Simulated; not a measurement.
# S on the Si site in Si: how the atoms around it move

S on the Si site in Si, a crystal with space group Fd3̄m: neutral, in a supercell of 64 atoms. The atoms were relaxed with r²SCAN.

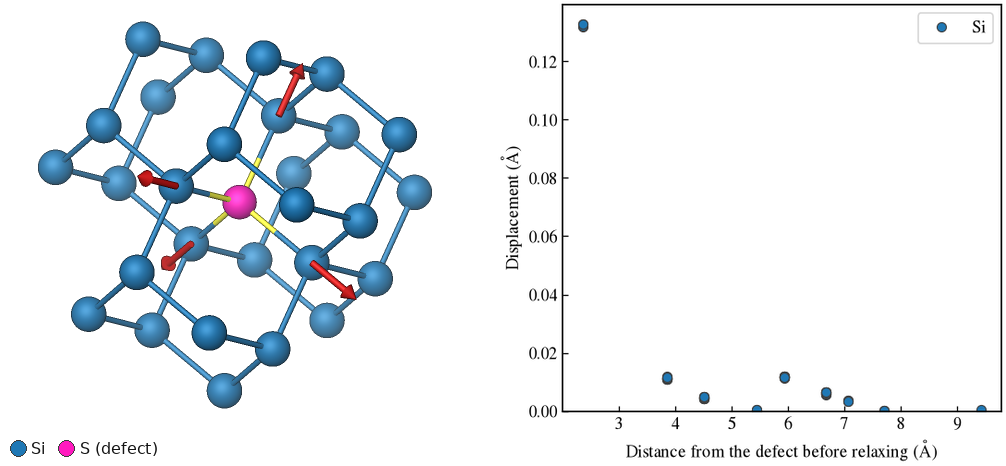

Left: the surroundings of the defect before relaxing, with arrows 11 times as long as the displacements. Right: how far each other atom moves.

The nearest neighbours of the S atom are four Si. Their distance from it grows from 2.36 to 2.49 Å on average. The largest displacement of another atom is 0.13 Å; beyond 5.4 Å, half the shortest distance between a defect and its periodic image, no atom moves by more than 0.02 Å.

The run (relaxation of atoms, r2SCAN, Si63S, 64 atoms, k-mesh 1×1×1, cutoff 500 eV) took 55 s on 4 threads of Arm Neoverse V1, shared host.
